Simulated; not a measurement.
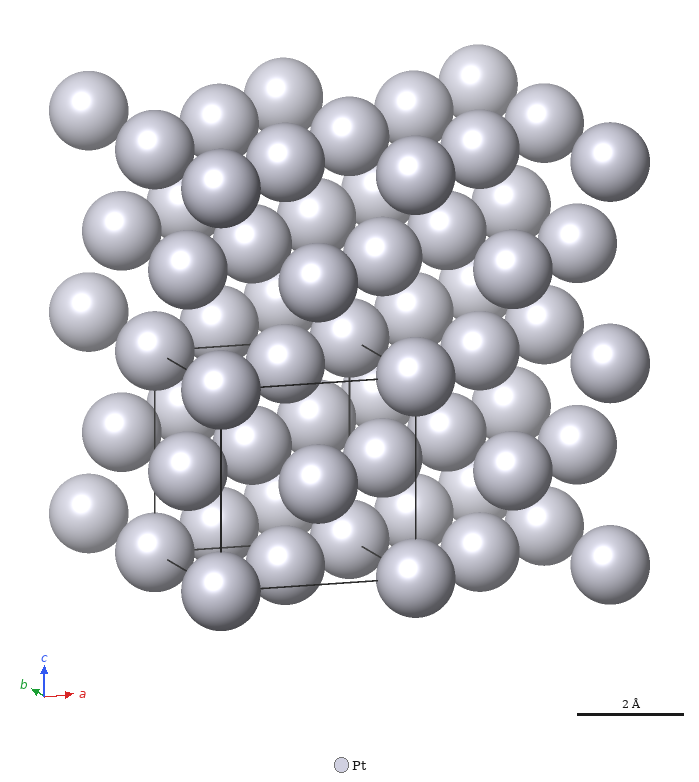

Figure 1. The structure (spheres-only view of the cell 4 times as large as that of the calculation, set on its symmetry axes, repeated 2 × 2 × 2, seen slightly off an axis).

**Single-point calculation of Pt**

- system: Pt (Fm-3m, 1 atom in the cell)
- method: DFT PBEsol, scalar-relativistic, plane waves, PAW, no spin polarisation

It belongs to a series of runs on one base structure; here: volume 15.006 Å³/atom.

Input
```yaml
crystal:
  lattice:
    - [0.0, 1.9577116536, 1.9577116536]
    - [1.9577116536, 0.0, 1.9577116536]
    - [1.9577116536, 1.9577116536, 0.0]
  atoms:
    - { symbol: Pt, position: [0.0, 0.0, 0.0] }
basis:
  ecutwfc: 600
  ecutrho_ratio: 5
kpoints:
  mp_grid: { grid: [18, 18, 18] }
hamiltonian:
  xc: pbesol
scf:
  occupations: { method: gaussian, width: 0.05 }
output:
  forces: true
  stress: true
  eigenvalues: true
```

Output
```
Engine: dft, x86_64-unknown-linux-gnu
Pseudopotentials: kind: paw
Pseudopotential: Pt, paw, valence charge 18, recommended cutoff 420 eV (normal), Pt.paw
Functional definition: PBEsol
  exchange = pbesol_x
  correlation = pbesol_c
Crystal: 1 atoms, lattice volume = 15.006 Å³
Basis set: ecut = 600 eV, 531 PW (Γ), exchange–correlation on 50×50×50 points (8 copies of the dense FFT grid, shifted against one another)
Bands: 13, of which v1, the nominal top of the filled ones, is band 9 counted from 1 (8 counted from 0)
Symmetry: 48 space group operations
Space group: Fm-3m (ITA 225), of the structure as read, at distance tolerance 2.5e-5 Å
k-points: 195 of 5832
Non-local potential: Pt, projectors of the file, l = 0: 3, l = 1: 2, l = 2: 2, l = 3: 1
PAW form: soft (Blöchl's): semilocal exchange-correlation on the pseudo side does not see the compensation charge
PAW frozen core: Pt, regenerated for the run's functional, and the local potential with it (the file was generated under x = pbe(κ = 0.804, μ = 0.2195149727645171), c = pbe(β = 0.06672455060314922))
PAW one-centre angular grid: Pt, 590 points (default); XC on 64 Gauss nodes
Initial density: superposition of atomic densities (neutral atoms: chi_scale 0, normalization atom), corrected by the library's trained network
Initial wavefunctions: pseudopotential atomic-orbital guess
Functional: x = pbesol(κ = 0.804, μ = 0.12345679012345678), c = pbesol(β = 0.046)
SCF iter   1: F=—  HF=-12383.820893 eV  |F-HF|=—  |Δ(HF+E_count)|=         —  Δρ=6.87e-3  dr2=5.77e-3  ethr=1.77e-3  ⟨swp⟩=5.6  Hψ=14322  notcnv=0
preconditioner: auto → none  [metal: Δε(μ)=0.005 eV  Ē_g=14.231 eV  σ=0.050 eV  W_gap=0.05  n_scr=8 (ndim 8)  ℏωp=30.3 eV  f_vac=0.000  D(μ)=2.25/eV (n_scr^D=26)  sad-step TF]
SCF iter   2: F=—  HF=-12383.819294 eV  |F-HF|=—  |Δ(HF+E_count)|=   1.60e-3  Δρ=3.09e-3  dr2=1.07e-3  ethr=3.21e-5  ⟨swp⟩=1.4  Hψ=4349  notcnv=0
SCF iter   3: F=—  HF=-12383.819042 eV  |F-HF|=—  |Δ(HF+E_count)|=   2.53e-4  Δρ=4.12e-4  dr2=9.88e-6  ethr=5.96e-6  ⟨swp⟩=2.0  Hψ=3436  notcnv=0
SCF iter   4: F=—  HF=-12383.819050 eV  |F-HF|=—  |Δ(HF+E_count)|=   7.88e-6  Δρ=8.04e-5  dr2=2.47e-7  ethr=5.49e-8  ⟨swp⟩=2.8  Hψ=4211  notcnv=0
iter 5 did not close the SCF: its close was put off for the readings that it lacked (scf_convergence_deferred on its scf_iter line)
SCF iter   5: F=-12383.819050 eV  HF=-12383.819050 eV  |F-HF|=6.97e-9  |Δ(HF+E_count)|=   1.34e-7  Δρ=1.03e-5  dr2=1.20e-8  ethr=1.37e-9  ⟨swp⟩=2.8  Hψ=4434  notcnv=0
SCF iter   6: F=-12383.819050 eV  HF=-12383.819050 eV  |F-HF|=3.64e-12  |Δ(HF+E_count)|=   2.30e-9  Δρ=8.63e-7  dr2=4.29e-11  ethr=6.69e-11  ⟨swp⟩=2.3  Hψ=7934  notcnv=0
SCF 1 converged in 6 iterations: F = -12383.819050 eV  dr2 = 4.29e-11
  greatest PAW one-centre occupation: 1.000 electrons in one spin orbital (limit 2), on the Pt atom at site 0 (counted from 0), in its partial waves of l = 0
```

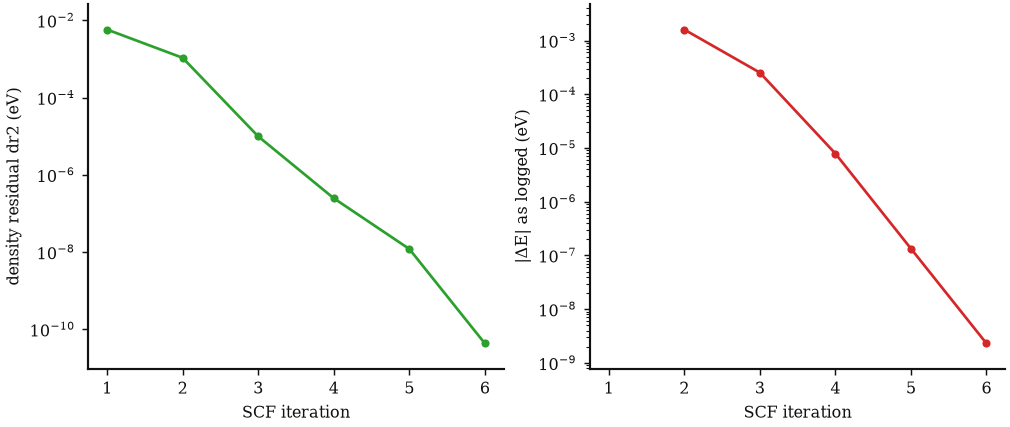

Figure 2. Convergence of the self-consistent field: density residual dr2 and size of the energy change against the SCF iteration. The residual falls at every step.

```
SCF converged after 6 iterations
Free energy (F): -12383.819050 eV
Harris-Foulkes:  -12383.819050 eV  (|F-HF|=3.64e-12)
Internal energy: -12383.816212 eV  (E = F + TS)
E sigma→0 (E₀):  -12383.817631 eV
Entropy (-TS):   -0.002838 eV (-2.838 meV/atom)
Fermi energy:    23.385518 eV
--- Per-component energies (eV) ---
  E_band       = -129.552928
  E_kinetic    = 638.177983
  E_local      = -1456.473450  (includes V_loc(G=0)·N_el)
  E_nonlocal   = 202.849032
  E_hartree    = 539.741625
  E_xc         = -260.531935
  E_vxc        = -302.666067  (∫ρ·V_xc dr)
  E_paw        = -9316.283700  (= ΣΔE_a)
  E_vpaw       = -290.923973  (= ΣTr[D̂ρ^β])
  E_aug_tail   = 0.000044  (compensation charges beyond the density's cutoff)
  E_ewald      = -2731.582791
  E_core_change = 0.286981  (= ΣΔE_core)
  E_smearing   = -0.002838  (= −TS)
  E_closure    = -0.000000  (closes the sum)
  Σ components = -12383.819050   (vs F -12383.819050, Δ=0.00e0)
--- Forces (eV/Å), atoms counted from 1 ---
  atom   1  Pt    -0.00000000     0.00000000     0.00000000
  max |Σ_I F_I| component: 8.22e-32 eV/Å
--- Stress (GPa, compression-positive) ---
        0.482564      -0.000000       0.000000
        0.000000       0.482564      -0.000000
        0.000000      -0.000000       0.482564
  P = ⅓ Tr σ = 0.4826 GPa (4.826 kbar)
--- Band table (eV; the first three rows and the last of 195) ---
  k-point 0: bands = ["-75.2024", "-29.1453", "-29.1453", "-29.1453", "13.0214", "19.5326", "19.5326", "19.5326", "21.7330", "21.7330", "37.9307", "42.8911", "42.8911"]
  k-point 1: bands = ["-75.2013", "-29.1603", "-29.1474", "-29.1474", "13.1471", "19.4755", "19.5831", "19.5831", "21.7041", "21.7041", "38.1261", "42.2231", "43.0823"]
  k-point 2: bands = ["-75.1984", "-29.2032", "-29.1536", "-29.1536", "13.5127", "19.3290", "19.7156", "19.7156", "21.6424", "21.6424", "38.6590", "40.8278", "43.6382"]
  k-point 194: bands = ["-75.1570", "-29.4908", "-29.4429", "-29.3313", "17.5662", "18.3221", "19.2255", "21.4302", "23.8853", "30.5170", "30.9254", "32.2971", "35.4278"]
```

Results in brief

| quantity | value |
| --- | --- |
| outcome | converged |
| space group (tolerance 0.01 Å) | Fm-3m (225) |
| electrons treated | 18 |
| free energy | −12383.8190 eV |
| Fermi energy | 23.386 eV |
| pressure | 0.48 GPa |
| largest force (length of the vector) | under 0.001 eV/Å |
| hardware | 4 threads of an x86-64 CPU, shared host |
| wall time | 1.2 s (CPU time 3.3 s) |
| peak memory | 0.41 GiB |

Notes

Spin–orbit coupling is left out, which matters for Pt.
